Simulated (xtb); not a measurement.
# C4H4S (SMILES C#CC1CS1) at GFN1-xTB

Aim: the energy change on altering one bond length of C4H4S at GFN1-xTB, from 2 runs. 

The results are computed with xtb 6.7.1.

8 further runs of the same task are left out: 8 set aside as unsound or not needed.

## Step 1: The structure to begin with

C4H4S has 9 atoms, charge 0, and is taken as a singlet. SMILES: `C#CC1CS1`. Geometry: relaxed at GFN2-xTB.

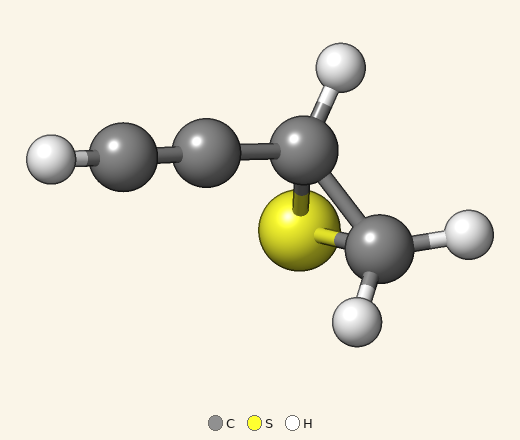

The structure, seen from a chosen angle (carbon grey, sulfur yellow, hydrogen white).

## Step 2: Energy and forces at GFN1-xTB

mol.xyz reads:

```xyz
9
C4H4S
C     -1.65968000     1.28173000    -0.80420000
C     -0.61632000     0.81151000    -0.44751000
C      0.61570000     0.22199000    -0.04776000
C      0.61358000    -1.03620000     0.74498000
S      1.16325000    -1.26861000    -0.95277000
H     -2.56758000     1.71150000    -1.10428000
H      1.41945000     0.93119000     0.12761000
H      1.37436000    -1.16823000     1.50306000
H     -0.34277000    -1.48488000     0.98087000
```

The run is started by

```bash
$ xtb mol.xyz --json --gfn 1 --chrg 0 --grad > run.log 2> xtb.err
```

Log:

```text
* xtb version 6.7.1
[...]
          :  # basis functions                  34          :
[...]
          :  # electrons                        26          :
[...]
          :  Hamiltonian                  GFN1-xTB          :
[...]
          :  net charge                          0          :
          :  unpaired electrons                  0          :
[...]
   *** convergence criteria satisfied after 10 iterations ***
[...]
         ::                     SUMMARY                     ::
         :::::::::::::::::::::::::::::::::::::::::::::::::::::
         :: total energy             -14.203760200131 Eh    ::
         :: gradient norm              0.013908684900 Eh/a0 ::
         :: HOMO-LUMO gap              4.070759539767 eV    ::
         ::.................................................::
         :: SCC energy               -14.442368168597 Eh    ::
         :: -> electrostatic           0.005506993726 Eh    ::
         :: repulsion energy           0.241755627334 Eh    ::
         :: dispersion energy         -0.003147658868 Eh    ::
         :: halogen bond corr.         0.000000000000 Eh    ::
         :: add. restraining           0.000000000000 Eh    ::
         :: total charge               0.000000000000 e     ::
         :::::::::::::::::::::::::::::::::::::::::::::::::::::
[...]
        13        2.0000           -0.3977411             -10.8231 (HOMO)
        14                         -0.2481434              -6.7523 (LUMO)
[...]
     #   Z sym  total        # sym  WBO       # sym  WBO       # sym  WBO
 ---------------------------------------------------------------------------
     1   6 C    3.987 --     2 C    2.862     6 H    0.981
     2   6 C    3.985 --     1 C    2.862     3 C    1.093
     3   6 C    3.960 --     2 C    1.093     4 C    1.003     7 H    0.964
                             5 S    0.878
     4   6 C    3.962 --     3 C    1.003     9 H    0.985     8 H    0.984
                             5 S    0.946
     5  16 S    1.945 --     4 C    0.946     3 C    0.878
     6   1 H    0.993 --     1 C    0.981
     7   1 H    1.014 --     3 C    0.964
     8   1 H    1.013 --     4 C    0.984
     9   1 H    1.014 --     4 C    0.985
 ---------------------------------------------------------------------------
[...]
          | TOTAL ENERGY              -14.203760200131 Eh   |
          | GRADIENT NORM               0.013908684900 Eh/α |
          | HOMO-LUMO GAP               4.070759539767 eV   |
           -------------------------------------------------
[...]
```

Standard error:

```text
normal termination of xtb
```

It took 0.029 s on 1 thread of Intel Xeon Platinum 8488C (Sapphire Rapids), shared host.

## Step 3: The distorted shape at the same level

detailed.inp reads:

```
$chrg 0
$spin 0
$end
```

coord reads:

```
$coord angs
    -2.0292630     1.4585750    -0.9241170  C
    -0.9859030     0.9883550    -0.5674270  C
     0.6157000     0.2219900    -0.0477600  C
     0.6135800    -1.0362000     0.7449800  C
     1.1632500    -1.2686100    -0.9527700  S
    -2.9371630     1.8883450    -1.2241970  H
     1.4194500     0.9311900     0.1276100  H
     1.3743600    -1.1682300     1.5030600  H
    -0.3427700    -1.4848800     0.9808700  H
$end
```

The run is started by

```bash
$ xtb --input detailed.inp --gfn 1 --grad --parallel 1 -- coord > out.txt 2> xtb.err
```

Log:

```text
* xtb version 6.7.1
[...]
          :  # basis functions                  34          :
[...]
          :  # electrons                        26          :
[...]
          :  Hamiltonian                  GFN1-xTB          :
[...]
          :  net charge                          0          :
          :  unpaired electrons                  0          :
[...]
   *** convergence criteria satisfied after 10 iterations ***
[...]
         ::                     SUMMARY                     ::
         :::::::::::::::::::::::::::::::::::::::::::::::::::::
         :: total energy             -14.145146846491 Eh    ::
         :: gradient norm              0.125175578733 Eh/a0 ::
         :: HOMO-LUMO gap              4.247005357452 eV    ::
         ::.................................................::
         :: SCC energy               -14.359595102535 Eh    ::
         :: -> electrostatic           0.005216712852 Eh    ::
         :: repulsion energy           0.217464991200 Eh    ::
         :: dispersion energy         -0.003016735156 Eh    ::
         :: halogen bond corr.         0.000000000000 Eh    ::
         :: add. restraining           0.000000000000 Eh    ::
         :: total charge              -0.000000000000 e     ::
         :::::::::::::::::::::::::::::::::::::::::::::::::::::
[...]
        13        2.0000           -0.4014373             -10.9237 (HOMO)
        14                         -0.2453628              -6.6767 (LUMO)
[...]
     #   Z sym  total        # sym  WBO       # sym  WBO       # sym  WBO
 ---------------------------------------------------------------------------
     1   6 C    3.986 --     2 C    2.970     6 H    0.973
     2   6 C    3.955 --     1 C    2.970     3 C    0.912
     3   6 C    3.933 --     4 C    1.041     7 H    0.984     5 S    0.959
                             2 C    0.912
     4   6 C    3.961 --     3 C    1.041     9 H    0.984     8 H    0.980
                             5 S    0.940
     5  16 S    1.999 --     3 C    0.959     4 C    0.940
     6   1 H    0.994 --     1 C    0.973
     7   1 H    1.022 --     3 C    0.984
     8   1 H    1.013 --     4 C    0.980
     9   1 H    1.017 --     4 C    0.984
 ---------------------------------------------------------------------------
[...]
          | TOTAL ENERGY              -14.145146846491 Eh   |
          | GRADIENT NORM               0.125175578733 Eh/α |
          | HOMO-LUMO GAP               4.247005357452 eV   |
           -------------------------------------------------
[...]
```

Standard error:

```text
normal termination of xtb
```

Wall time 0.029 s (1 thread of Intel Xeon Platinum 8488C (Sapphire Rapids), shared host).

## Step 4: What came out

At GFN1-xTB:

```
                                                         quantity         value
                                        first shape: total energy  -14.20376 Eh
                                       first shape: dipole moment        1.41 D
                                         first shape: HOMO energy     -10.82 eV
                                         first shape: LUMO energy      -6.75 eV
                                       first shape: HOMO–LUMO gap       4.07 eV
                                   first shape: dispersion energy  -8.26 kJ/mol
                            first shape: largest force on an atom    0.505 eV/Å
                                    distorted shape: total energy  -14.14515 Eh
                                   distorted shape: dipole moment        1.32 D
                                     distorted shape: HOMO energy     -10.92 eV
                                     distorted shape: LUMO energy      -6.68 eV
                                   distorted shape: HOMO–LUMO gap       4.25 eV
                               distorted shape: dispersion energy  -7.92 kJ/mol
                        distorted shape: largest force on an atom    4.995 eV/Å
energy change with the C2–C3 bond stretched from 1.423 to 1.850 Å      1.595 eV
```

**Reading.** With the C2–C3 bond stretched from 1.423 to 1.850 Å the energy rises by 1.59 eV (37 kcal/mol). The first shape isn't relaxed at this level, so the change isn't measured from a minimum. The largest force (first shape) is 0.51 eV/Å: the shape isn't a stationary point for this species at this level. Mulliken charges (first shape) run from -0.13 on S5 to +0.06 on C3. Mulliken charges (distorted shape) run from -0.12 on S5 to +0.06 on H6.
